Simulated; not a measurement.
**B4Pd: a trial structure relaxed**

Where does this trial cell of B4Pd go when cell and atoms are let free?

Method: DFT PBE, scalar-relativistic, plane waves, PAW.

### 1 The system as given

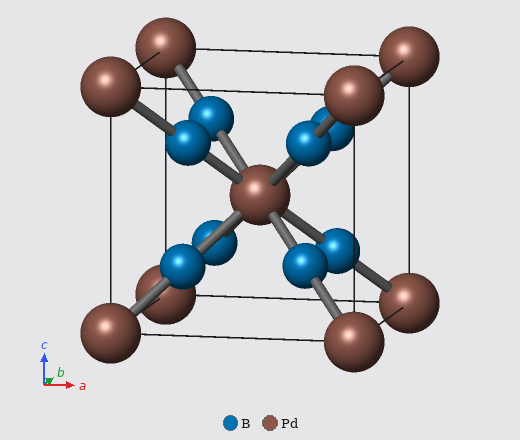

Start, viewed slightly off an axis; boron blue, palladium brown. Atoms on the faces are drawn again on the opposite ones. The cell drawn here is the conventional one.

As a file:

```
CELL_PARAMETERS angstrom
-2.38998 2.38998 2.38998
2.38998 -2.38998 2.38998
2.38998 2.38998 -2.38998
ATOMIC_POSITIONS crystal
B 0.48200 0.48200 0.48200
B 0.00000 0.00000 0.51800
B 0.00000 0.51800 0.00000
B 0.51800 0.00000 0.00000
Pd 0.00000 0.00000 0.00000
```

Recipe of the guess: random cell by space group and Wyckoff sites (I-43m, No. 217). The dimensions are guesses.

### 2 The guess as it stands, on a coarse mesh

input.yaml reads:

```yaml
crystal:
  lattice:
    - [-2.38997607, 2.38997607, 2.38997607]
    - [2.38997607, -2.38997607, 2.38997607]
    - [2.38997607, 2.38997607, -2.38997607]
  atoms:
    - { symbol: B, position: [0.48199643, 0.48199643, 0.48199643] }
    - { symbol: B, position: [0.0, 0.0, 0.51800357] }
    - { symbol: B, position: [0.0, 0.51800357, 0.0] }
    - { symbol: B, position: [0.51800357, 0.0, 0.0] }
    - { symbol: Pd, position: [0.0, 0.0, 0.0] }
basis:
  ecutwfc: 420
kpoints:
  mp_grid: { grid: [6, 6, 6] }
hamiltonian:
  xc: pbe
scf:
  occupations: { method: gaussian, width: 0.1 }
  lower_state_search: "off"
output:
  forces: true
  stress: true
  eigenvalues: true
```

Run with:

```sh
> dft run input.yaml --threads 1 --pin off --max-ram 2560MiB --backend cpu --events-out ev --progress --plain --runs-dir out
```

Standard output, cut to the lines that bear on the results:

```text
Warning: RAYON_NUM_THREADS=1 ignored (pool sized by the plan → 1); use --threads N
[...]
Pseudopotentials: kind: paw
Pseudopotential: B, paw, valence charge 3, recommended cutoff 420 eV (normal), B.paw
Pseudopotential: Pd, paw, valence charge 18, recommended cutoff 420 eV (normal), Pd.paw
Functional definition: PBE
[...]
Crystal: 5 atoms, lattice volume = 54.606 Å³
Basis set: ecut = 420 eV, 1055 PW (Γ), exchange–correlation on 60×60×60 points (8 copies of the dense FFT grid, shifted against one another)
Bands: 20, of which v1, the nominal top of the filled ones, is band 15 counted from 1 (14 counted from 0)
Symmetry: 24 space group operations
Space group: I-43m (ITA 217), of the structure as read, at distance tolerance 3.8e-5 Å
k-points: 16 of 216 (time reversal used)
[...]
SCF iter   1: F=—  HF=-7588.473655 eV  |F-HF|=—  |Δ(HF+E_count)|=         —  Δρ=1.83e-2  dr2=2.35e-1  ethr=1.77e-3  ⟨swp⟩=5.0  Hψ=1480  notcnv=0
[...]
SCF iter   6: F=-7588.427508 eV  HF=-7588.427508 eV  |F-HF|=7.76e-10  |Δ(HF+E_count)|=   1.99e-8  Δρ=2.65e-6  dr2=9.27e-10  ethr=7.25e-11  ⟨swp⟩=3.7  Hψ=1185  notcnv=0
[...]
SCF converged after 6 iterations
Free energy (F): -7588.427508 eV
[...]
E sigma→0 (E₀):  -7588.417417 eV
Entropy (-TS):   -0.020181 eV (-4.036 meV/atom)
Fermi energy:    10.679947 eV
[...]
--- Forces (eV/Å), atoms counted from 1 ---
  atom   1  B      0.90379958     0.90379958     0.90379958
  atom   2  B     -0.90379958    -0.90379958     0.90379958
  atom   3  B     -0.90379958     0.90379958    -0.90379958
  atom   4  B      0.90379958    -0.90379958    -0.90379958
  atom   5  Pd     0.00000000     0.00000000    -0.00000000
[...]
--- Stress (GPa, compression-positive) ---
       -3.191578      -0.000000       0.000000
       -0.000000      -3.191578       0.000000
        0.000000       0.000000      -3.191578
  P = ⅓ Tr σ = -3.1916 GPa (-31.916 kbar)
--- Band table (eV; the first three rows and the last of 16) ---
  k-point 0: bands = ["-76.9444", "-42.6799", "-42.6799", "-42.6799", "-1.7664", "2.6084", "2.6084", "2.6084", "4.9707", "4.9707", "7.7089", "7.7089", "7.7089", "8.5653", "8.5653", "8.5653", "12.4687", "12.4687", "12.4687", "16.3801"]
[...]
```

Wall time 0.83 s (1 thread of Intel Xeon 6975P-C (Granite Rapids), shared host); peak memory 0.36 GiB.

The probe gives pressure -3.2 GPa, largest force 1.57 eV/Å, gap on this mesh none (metal). A cheap, loose relaxation comes first.

### 3 Rough relaxation on the coarse mesh

Changes to input.yaml since step 2:

```diff
@@ -24 +24,6 @@
   eigenvalues: true
+relax:
+  adjacent_minimum: "off"
+  f_tol: 0.04
+  max_steps: 70
+  cell: { stress_tol: 0.4 }
```

Run with:

```sh
> dft run input.yaml --threads 1 --pin off --max-ram 2560MiB --backend cpu --events-out ev --progress --plain --runs-dir out
```

Standard output:

```text
Warning: RAYON_NUM_THREADS=1 ignored (pool sized by the plan → 1); use --threads N
Engine: dft, x86_64-unknown-linux-gnu
Pseudopotentials: kind: paw
Pseudopotential: B, paw, valence charge 3, recommended cutoff 420 eV (normal), B.paw
Pseudopotential: Pd, paw, valence charge 18, recommended cutoff 420 eV (normal), Pd.paw
Functional definition: PBE
  parameter kappa = 0.804
  parameter beta = 0.06672455060314922
  exchange = pbe_x(kappa = kappa, mu = beta*pi^2/3)
  correlation = pbe_c(beta = beta)
Crystal: 5 atoms, lattice volume = 54.606 Å³
Basis set: ecut = 420 eV, 1055 PW (Γ), exchange–correlation on 60×60×60 points (8 copies of the dense FFT grid, shifted against one another)
Bands: 20, of which v1, the nominal top of the filled ones, is band 15 counted from 1 (14 counted from 0)
Symmetry: 24 space group operations
Space group: I-43m (ITA 217), of the structure as read, at distance tolerance 3.8e-5 Å
k-points: 16 of 216 (time reversal used)
Non-local potential: B, projectors of the file, l = 0: 2, l = 1: 2, l = 2: 1
Non-local potential: Pd, projectors of the file, l = 0: 2, l = 1: 2, l = 2: 2, l = 3: 1
PAW form: soft (Blöchl's): semilocal exchange-correlation on the pseudo side does not see the compensation charge
PAW one-centre angular grid: B, 110 points (default); XC on 64 Gauss nodes
PAW one-centre angular grid: Pd, 590 points (default); XC on 64 Gauss nodes
Initial density: superposition of atomic densities (neutral atoms: chi_scale 0, normalization atom), corrected by the library's trained network
Initial wavefunctions: pseudopotential atomic-orbital guess
Functional: x = pbe(κ = 0.804, μ = 0.2195149727645171), c = pbe(β = 0.06672455060314922)
SCF iter   1: F=—  HF=-7588.473655 eV  |F-HF|=—  |Δ(HF+E_count)|=         —  Δρ=1.83e-2  dr2=2.35e-1  ethr=1.77e-3  ⟨swp⟩=5.0  Hψ=1480  notcnv=0
preconditioner: auto → none  [insulator: Δε(μ)=0.141 eV  Ē_g=8.672 eV  σ=0.100 eV  W_gap=0.60  n_scr=12 (ndim 8)  ℏωp=23.6 eV  f_vac=0.000  D(μ)=4.19/eV (n_scr^D=54)  ε∞_Penn≈8.4]
SCF iter   2: F=—  HF=-7588.429384 eV  |F-HF|=—  |Δ(HF+E_count)|=   4.43e-2  Δρ=5.17e-3  dr2=6.07e-3  ethr=7.85e-4  ⟨swp⟩=2.4  Hψ=547  notcnv=0  defer=5
SCF iter   3: F=—  HF=-7588.427707 eV  |F-HF|=—  |Δ(HF+E_count)|=   1.68e-3  Δρ=2.01e-3  dr2=1.01e-3  ethr=2.02e-5  ⟨swp⟩=2.1  Hψ=556  notcnv=0  defer=5
SCF iter   4: F=—  HF=-7588.427509 eV  |F-HF|=—  |Δ(HF+E_count)|=   1.97e-4  Δρ=1.89e-4  dr2=4.91e-6  ethr=3.38e-6  ⟨swp⟩=2.5  Hψ=499  notcnv=0  defer=5
SCF iter   5: F=—  HF=-7588.427508 eV  |F-HF|=—  |Δ(HF+E_count)|=   1.65e-6  Δρ=1.08e-5  dr2=2.17e-8  ethr=1.64e-8  ⟨swp⟩=2.8  Hψ=524  notcnv=0  defer=5
SCF iter   6: F=-7588.427508 eV  HF=-7588.427508 eV  |F-HF|=7.79e-10  |Δ(HF+E_count)|=   1.99e-8  Δρ=2.65e-6  dr2=9.28e-10  ethr=7.25e-11  ⟨swp⟩=3.7  Hψ=1185  notcnv=0
SCF 1 converged in 6 iterations: F = -7588.427508 eV  dr2 = 9.28e-10
relax step   1: F+E_penalty+E_count = -7588.42750779 eV  Δ(F+E_penalty+E_count) = +0.000e0 eV  max|allowed force component| = 9.038e-1 eV/Å  Δτ_max = 0.0000 Å  P = -3.192 GPa  Ω = 54.606 Å³  (6 SCF iters, dr2 threshold 1.00e-7 eV, accepted)
Crystal: 5 atoms, lattice volume = 53.006 Å³
Initial density: handed on by an earlier stage of this run
Initial wavefunctions: those handed on with the density
iter 1 solved again at ethr=2.00e-4 eV; its pass at ethr=3.10e-3 eV (dr2=6.00e-2 eV) is discarded
SCF iter   1: F=—  HF=-7588.668914 eV  |F-HF|=—  |Δ(HF+E_count)|=         —  Δρ=9.92e-3  dr2=5.69e-2  ethr=2.00e-4  ⟨swp⟩=1.0  Hψ=1972  notcnv=0
preconditioner: auto → Kerker (q_TF=auto, 2.481 Å⁻¹)  [metal: Δε(μ)=0.039 eV  Ē_g=8.704 eV  σ=0.100 eV  W_gap=0.21  n_scr=12 (ndim 8)  ℏωp=23.9 eV  f_vac=0.000  D(μ)=4.29/eV (n_scr^D=54)]
SCF iter   2: F=—  HF=-7588.659629 eV  |F-HF|=—  |Δ(HF+E_count)|=   9.28e-3  Δρ=4.82e-3  dr2=5.67e-3  ethr=1.90e-4  ⟨swp⟩=2.0  Hψ=496  notcnv=0
SCF iter   3: F=—  HF=-7588.658809 eV  |F-HF|=—  |Δ(HF+E_count)|=   8.19e-4  Δρ=2.40e-3  dr2=1.74e-3  ethr=1.89e-5  ⟨swp⟩=2.3  Hψ=532  notcnv=0
SCF iter   4: F=—  HF=-7588.658525 eV  |F-HF|=—  |Δ(HF+E_count)|=   2.84e-4  Δρ=1.95e-4  dr2=1.31e-5  ethr=5.80e-6  ⟨swp⟩=2.5  Hψ=498  notcnv=0
SCF iter   5: F=—  HF=-7588.658523 eV  |F-HF|=—  |Δ(HF+E_count)|=   2.63e-6  Δρ=3.80e-5  dr2=7.20e-7  ethr=4.37e-8  ⟨swp⟩=2.4  Hψ=557  notcnv=0
SCF iter   6: F=-7588.658523 eV  HF=-7588.658523 eV  |F-HF|=1.87e-8  |Δ(HF+E_count)|=   2.91e-7  Δρ=8.62e-6  dr2=4.78e-8  ethr=1.67e-9  ⟨swp⟩=5.1  Hψ=1388  notcnv=0
SCF 2 converged in 6 iterations: F = -7588.658523 eV  dr2 = 4.78e-8
relax step   2: F+E_penalty+E_count = -7588.65852300 eV  Δ(F+E_penalty+E_count) = -2.310e-1 eV  max|allowed force component| = 2.910e-1 eV/Å  Δτ_max = 0.0516 Å  P = +0.522 GPa  Ω = 53.006 Å³  energy of the carried Pulay correction = +1.864e-3 eV  (6 SCF iters, dr2 threshold 5.00e-7 eV, accepted)
Crystal: 5 atoms, lattice volume = 53.052 Å³
iter 1 solved again at ethr=6.11e-6 eV; its pass at ethr=3.10e-3 eV (dr2=1.83e-3 eV) is discarded
SCF iter   1: F=—  HF=-7588.681612 eV  |F-HF|=—  |Δ(HF+E_count)|=         —  Δρ=2.99e-3  dr2=2.15e-3  ethr=6.11e-6  ⟨swp⟩=2.3  Hψ=1787  notcnv=0
preconditioner: auto → Kerker (q_TF=auto, 2.481 Å⁻¹)  [metal: Δε(μ)=0.041 eV  Ē_g=8.749 eV  σ=0.100 eV  W_gap=0.23  n_scr=12 (ndim 8)  ℏωp=23.9 eV  f_vac=0.000  D(μ)=4.26/eV (n_scr^D=54)]
SCF iter   2: F=—  HF=-7588.681481 eV  |F-HF|=—  |Δ(HF+E_count)|=   1.31e-4  Δρ=1.75e-3  dr2=7.29e-4  ethr=6.11e-6  ⟨swp⟩=1.0  Hψ=320  notcnv=0
SCF iter   3: F=—  HF=-7588.681414 eV  |F-HF|=—  |Δ(HF+E_count)|=   6.66e-5  Δρ=2.89e-4  dr2=4.64e-5  ethr=2.43e-6  ⟨swp⟩=2.2  Hψ=489  notcnv=0
SCF iter   4: F=—  HF=-7588.681412 eV  |F-HF|=—  |Δ(HF+E_count)|=   2.27e-6  Δρ=5.50e-5  dr2=4.63e-7  ethr=1.67e-9  ⟨swp⟩=4.6  Hψ=1707  notcnv=0
SCF iter   5: F=-7588.681412 eV  HF=-7588.681412 eV  |F-HF|=1.72e-9  |Δ(HF+E_count)|=   6.82e-7  Δρ=1.12e-5  dr2=3.63e-8  ethr=1.54e-9  ⟨swp⟩=2.0  Hψ=1105  notcnv=0
SCF 3 converged in 5 iterations: F = -7588.681412 eV  dr2 = 3.63e-8
relax step   3: F+E_penalty+E_count = -7588.68141242 eV  Δ(F+E_penalty+E_count) = -2.289e-2 eV  max|allowed force component| = 3.633e-3 eV/Å  Δτ_max = 0.0232 Å  P = +0.198 GPa  Ω = 53.052 Å³  energy of the carried Pulay correction = +1.810e-3 eV  (5 SCF iters, dr2 threshold 5.00e-7 eV, accepted)
Initial wavefunctions: pseudopotential atomic-orbital guess (no wavefunctions were taken with the density)
iter 1 solved again at ethr=5.75e-9 eV; its pass at ethr=3.10e-3 eV (dr2=1.72e-6 eV) is discarded
SCF iter   1: F=—  HF=-7588.679593 eV  |F-HF|=—  |Δ(HF+E_count)|=         —  Δρ=7.64e-5  dr2=4.20e-7  ethr=5.75e-9  ⟨swp⟩=3.6  Hψ=2405  notcnv=0
preconditioner: auto → Kerker (q_TF=auto, 2.481 Å⁻¹)  [metal: Δε(μ)=0.040 eV  Ē_g=8.748 eV  σ=0.100 eV  W_gap=0.22  n_scr=12 (ndim 8)  ℏωp=23.9 eV  f_vac=0.000  D(μ)=4.26/eV (n_scr^D=54)]
SCF iter   2: F=—  HF=-7588.679598 eV  |F-HF|=—  |Δ(HF+E_count)|=   5.38e-6  Δρ=4.13e-5  dr2=1.57e-7  ethr=1.40e-9  ⟨swp⟩=2.2  Hψ=572  notcnv=0
SCF iter   3: F=—  HF=-7588.679599 eV  |F-HF|=—  |Δ(HF+E_count)|=   5.11e-7  Δρ=1.17e-5  dr2=5.64e-8  ethr=5.22e-10  ⟨swp⟩=2.0  Hψ=497  notcnv=0
SCF iter   4: F=-7588.679599 eV  HF=-7588.679599 eV  |F-HF|=2.36e-10  |Δ(HF+E_count)|=   4.43e-9  Δρ=1.50e-6  dr2=6.88e-10  ethr=1.07e-11  ⟨swp⟩=3.2  Hψ=1384  notcnv=0
SCF 4 converged in 4 iterations: F = -7588.679599 eV  dr2 = 6.88e-10
relax step   4: F+E_penalty+E_count = -7588.67959898 eV  Δ(F+E_penalty+E_count) = +1.813e-3 eV  max|allowed force component| = 3.615e-3 eV/Å  Δτ_max = 0.0000 Å  P = +0.179 GPa  Ω = 53.052 Å³  stress off target by 1.79e-1 GPa  SCF on the basis re-selected at this cell (its energy is not comparable with the rows above)  (4 SCF iters)
basis re-selected at this cell: Δ(F+E_penalty+E_count) = +1.813e-3 eV, ΔP = -0.019 GPa vs the last step (what re-selecting the basis moved, of the pressure what is left beyond the Pulay correction that the steps carried, after the strain that the cell walked since its last selection, with what the two solves' SCF thresholds leave and, on support functions, any second-order correction that the steps lacked; it is no measure of the basis error at this ecutwfc). This SCF's stress stands 1.79e-1 GPa from its target on what of the cell is left free (relax.cell.stress_tol is 4.00e-1 GPa) and its largest allowed force component is 3.61e-3 eV/Å (relax.f_tol is 4.00e-2 eV/Å): within both
SCF converged after 4 iterations
Free energy (F): -7588.679599 eV
Harris-Foulkes:  -7588.679599 eV  (|F-HF|=2.36e-10)
Internal energy: -7588.658274 eV  (E = F + TS)
E sigma→0 (E₀):  -7588.668937 eV
Entropy (-TS):   -0.021325 eV (-4.265 meV/atom)
Fermi energy:    11.096999 eV
--- Per-component energies (eV) ---
  E_band       = -295.642564
  E_kinetic    = 684.590305
  E_local      = -3078.909096  (includes V_loc(G=0)·N_el)
  E_nonlocal   = 259.575324
  E_hartree    = 1265.579960
  E_xc         = -291.087027
  E_vxc        = -356.570464  (∫ρ·V_xc dr)
  E_paw        = -4061.071676  (= ΣΔE_a)
  E_vpaw       = -335.487421  (= ΣTr[D̂ρ^β])
  E_aug_tail   = 0.000183  (compensation charges beyond the density's cutoff)
  E_ewald      = -2367.336247
  E_smearing   = -0.021325  (= −TS)
  E_closure    = 0.000000  (closes the sum)
  Σ components = -7588.679599   (vs F -7588.679599, Δ=0.00e0)
--- Forces (eV/Å), atoms counted from 1 ---
  atom   1  B     -0.00361463    -0.00361463    -0.00361463
  atom   2  B      0.00361463     0.00361463    -0.00361463
  atom   3  B      0.00361463    -0.00361463     0.00361463
  atom   4  B     -0.00361463     0.00361463     0.00361463
  atom   5  Pd    -0.00000000    -0.00000000    -0.00000000
  max |Σ_I F_I| component: 4.55e-19 eV/Å
--- Stress (GPa, compression-positive) ---
        0.178869      -0.000000       0.000000
       -0.000000       0.178869       0.000000
        0.000000       0.000000       0.178869
  P = ⅓ Tr σ = 0.1789 GPa (1.789 kbar)
--- Band table (eV; the first three rows and the last of 16) ---
  k-point 0: bands = ["-76.5750", "-42.3143", "-42.3143", "-42.3143", "-1.5532", "2.9370", "2.9370", "2.9370", "5.3352", "5.3352", "8.0791", "8.0791", "8.0791", "8.8776", "8.8776", "8.8776", "13.1528", "13.1528", "13.1528", "16.8774"]
  k-point 1: bands = ["-76.5750", "-42.3142", "-42.3140", "-42.3139", "-1.2247", "2.7551", "2.7926", "3.0583", "5.0812", "5.2030", "6.7632", "7.5201", "8.0571", "9.2141", "9.3388", "9.3500", "13.2704", "13.6457", "13.7293", "15.9816"]
  k-point 2: bands = ["-76.5751", "-42.3141", "-42.3136", "-42.3132", "-0.2958", "2.3745", "2.4413", "3.3722", "4.5799", "4.8087", "5.0091", "6.5156", "7.8061", "10.2142", "10.2693", "10.2709", "13.6547", "13.7218", "14.4402", "14.9844"]
  k-point 15: bands = ["-76.5752", "-42.3124", "-42.3124", "-42.3124", "3.0509", "3.0509", "3.3537", "3.3537", "3.3537", "3.7737", "3.7737", "3.7737", "3.8060", "9.3730", "9.3730", "13.8228", "14.1668", "14.1668", "14.1668", "19.3247"]
--- Relaxed structure (3 steps of the walk, 3 accepted, 1 SCFs on fresh bases) ---
  F+E_penalty+E_count = -7588.67959898 eV   max|allowed force component| = 3.615e-3 eV/Å   (the final SCF, on the basis selected at the relaxed cell)
  cell:  # Å, volume = 53.0517 Å³
    - [-2.367081026443436, 2.367081026443436, 2.367081026443436]
    - [2.367081026443436, -2.367081026443436, 2.367081026443436]
    - [2.367081026443436, 2.367081026443436, -2.367081026443436]
  atoms:
    - { symbol: B, position: [0.5000688547989659, 0.5000688547989659, 0.5000688547989659] }
    - { symbol: B, position: [0.0, 0.0, 0.49993114520103404] }
    - { symbol: B, position: [0.0, 0.49993114520103404, 0.0] }
    - { symbol: B, position: [0.49993114520103404, 0.0, 0.0] }
    - { symbol: Pd, position: [-4.81482486096809e-35, -2.903331958427199e-19, -4.574083617919685e-34] }
```

It took 3.7 s on 1 thread of Intel Xeon 6975P-C (Granite Rapids), shared host; peak memory 0.39 GiB.

The steps of the relaxation:

| step | energy from step 1 (eV/cell) | largest force component (eV/Å) | pressure (GPa) | volume (Å³) |
| --- | --- | --- | --- | --- |
| 1 | 0.0000 | 0.9038 | -3.19 | 54.61 |
| 2 | -0.2310 | 0.2910 | 0.52 | 53.01 |
| 3 | -0.2539 | 0.0036 | 0.20 | 53.05 |
| 4 | -0.2521 | 0.0036 | 0.18 | 53.05 |

Step 1 is the start. Step 4 repeats the geometry before it on a plane-wave basis chosen anew for that cell, so its energy need not be comparable with the rows above.

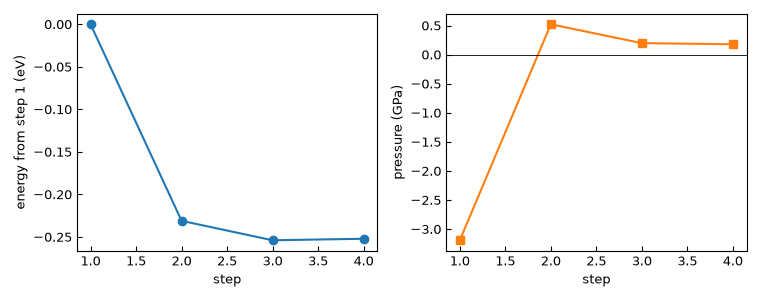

Energy and pressure along the relaxation.

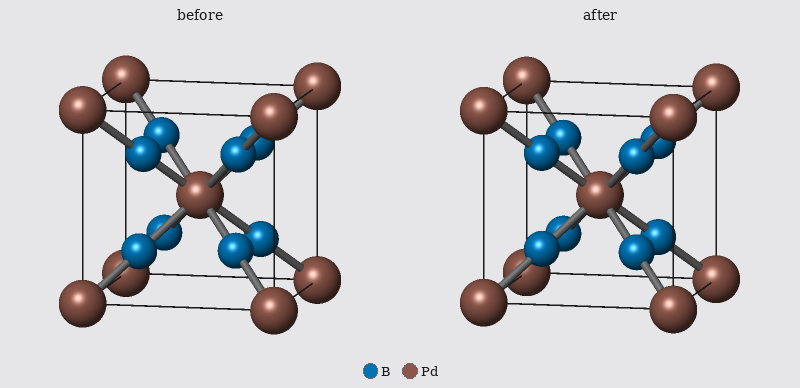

The structure before (left) and after (right) the relaxation, drawn at the same scale. The change is too small to see at this scale.

Lengths and angles in the start's conventional setting:

|  | before | after | change |
| --- | --- | --- | --- |
| a (Å) | 4.780 | 4.734 | -1.0 % |
| b (Å) | 4.780 | 4.734 | -1.0 % |
| c (Å) | 4.780 | 4.734 | -1.0 % |
| volume (Å³/atom) | 10.92 | 10.61 | -2.8 % |
| shortest distance (Å) | 1.995 | 2.050 | +2.7 % |
| space group (0.01 Å) | I-43m | Im-3m | changed |

### 4 Spin check on a coarse mesh

input.yaml reads:

```yaml
crystal:
  lattice:
    - [-2.3670810264, 2.3670810264, 2.3670810264]
    - [2.3670810264, -2.3670810264, 2.3670810264]
    - [2.3670810264, 2.3670810264, -2.3670810264]
  atoms:
    - { symbol: B, position: [0.5, 0.5, 0.5] }
    - { symbol: B, position: [0.0, 0.0, 0.5] }
    - { symbol: B, position: [0.0, 0.5, 0.0] }
    - { symbol: B, position: [0.5, 0.0, 0.0] }
    - { symbol: Pd, position: [0.0, 0.0, 0.0], spin: 1.0 }
basis:
  ecutwfc: 420
kpoints:
  mp_grid: { grid: [6, 6, 6] }
hamiltonian:
  xc: pbe
scf:
  occupations: { method: gaussian, width: 0.1 }
  lower_state_search: "off"
output:
  forces: true
  stress: true
  eigenvalues: true
  populations: true
magnetization:
  spin_polarized: true
```

Run with:

```sh
> dft run input.yaml --threads 1 --pin off --max-ram 2560MiB --backend cpu --events-out ev --progress --plain --runs-dir out
```

Standard output, cut to the lines that bear on the results:

```text
[...]
SCF converged after 14 iterations
Magnetization: 0.0000 μB (15.0000 up, 15.0000 down)
Absolute magnetization: 0.0000 μB (∫|ρ↑−ρ↓|, with the PAW one-centre terms)
Spin contamination: 0.0000 ħ² per cell (⟨S²⟩ above its minimum at these occupations)
Per-site moments (μB) at R_I (Å): [(1.1847525484995175e-6, 0.8456053244423993), (1.1847525484535822e-6, 0.8456053244423993), (1.1847525482265325e-6, 0.8456053244423993), (1.1847525484328824e-6, 0.8456053244423993), (2.5148247990080594e-6, 0.8456053244423993)]
Free energy (F): -7588.679603 eV
[...]
E sigma→0 (E₀):  -7588.668940 eV
Entropy (-TS):   -0.021325 eV (-4.265 meV/atom)
Fermi energy:    11.097002 eV
[...]
--- Forces (eV/Å), atoms counted from 1 ---
  atom   1  B      0.00000000     0.00000000     0.00000000
  atom   2  B      0.00000000     0.00000000    -0.00000000
  atom   3  B      0.00000000    -0.00000000     0.00000000
  atom   4  B      0.00000000    -0.00000000    -0.00000000
  atom   5  Pd    -0.00000000     0.00000000     0.00000000
[...]
--- Stress (GPa, compression-positive) ---
        0.178858      -0.000000       0.000000
       -0.000000       0.178858       0.000000
       -0.000000       0.000000       0.178858
  P = ⅓ Tr σ = 0.1789 GPa (1.789 kbar)
--- Band table (eV; the first three rows and the last of 32) ---
  k-point 0 ↑: bands = ["-76.5750", "-42.3143", "-42.3143", "-42.3143", "-1.5532", "2.9370", "2.9370", "2.9370", "5.3353", "5.3353", "8.0791", "8.0791", "8.0791", "8.8776", "8.8776", "8.8776", "13.1528", "13.1528", "13.1528", "16.8774", "16.8774"]
[...]
--- Löwdin populations: 5 sites ---
  site symbol       q [e]    m [muB]
     0      B      3.2959     0.0000
     1      B      3.2959     0.0000
     2      B      3.2959     0.0000
     3      B      3.2959     0.0000
     4     Pd     16.6912     0.0000
  spilling = 0.004169 (of n_electrons = 30.000000)
```

Run time: 1.9 s. Hardware: 1 thread of Intel Xeon 6975P-C (Granite Rapids), shared host; peak memory 0.37 GiB.

Site by site:

| atom | Löwdin electrons |
| --- | --- |
| B1 | 3.30 |
| B2 | 3.30 |
| B3 | 3.30 |
| B4 | 3.30 |
| Pd5 | 16.69 |

The same cell is solved with trial moments on Pd. The largest site moment that stays is 0.00 μB and the cell's total 0.00 μB. The workflow keeps spin only above 0.25 μB on a site, so the next run goes without spin.

[end of part 1 of 2]
